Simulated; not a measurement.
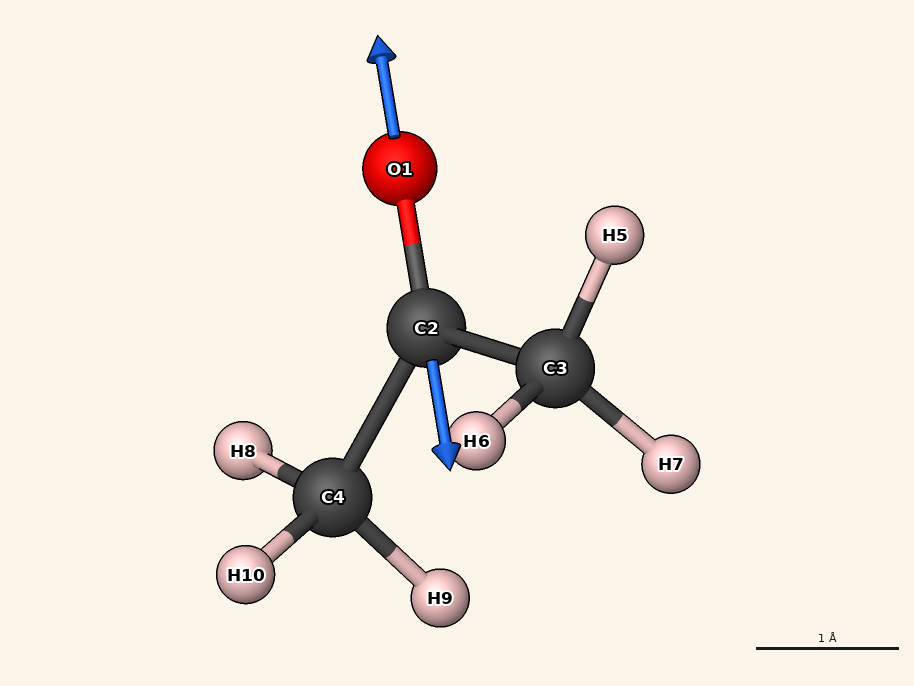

Arrows show the forces on the atoms, 0.1 Å of arrow for 1 eV/Å; forces under a tenth of the largest aren't drawn. State: neutral, triplet. Level of theory: U-MP2 (4 frozen)/def2-SVP.

Question: Which bond do the forces act along most?

Answer: O1–C2, now 1.207 Å: the forces push its atoms apart, so a first step downhill lengthens it.

List the force components in the frame of the picture (x right, y up, z towards the viewer), in eV/Å.

```csv
atom,Fx,Fy,Fz
O1,−1.21,7.25,−2.59
C2,1.30,−7.80,2.78
C3,−0.12,0.32,−0.20
C4,0.01,0.39,−0.05
H5,0.10,−0.10,0.14
H6,−0.03,0.08,0.14
H7,0.15,0.06,−0.01
H8,−0.05,−0.19,−0.04
H9,0.02,−0.02,−0.16
H10,−0.16,0.00,−0.01
```

The spin state was imposed, and no run here compares it with a lower spin, which may lie lower.
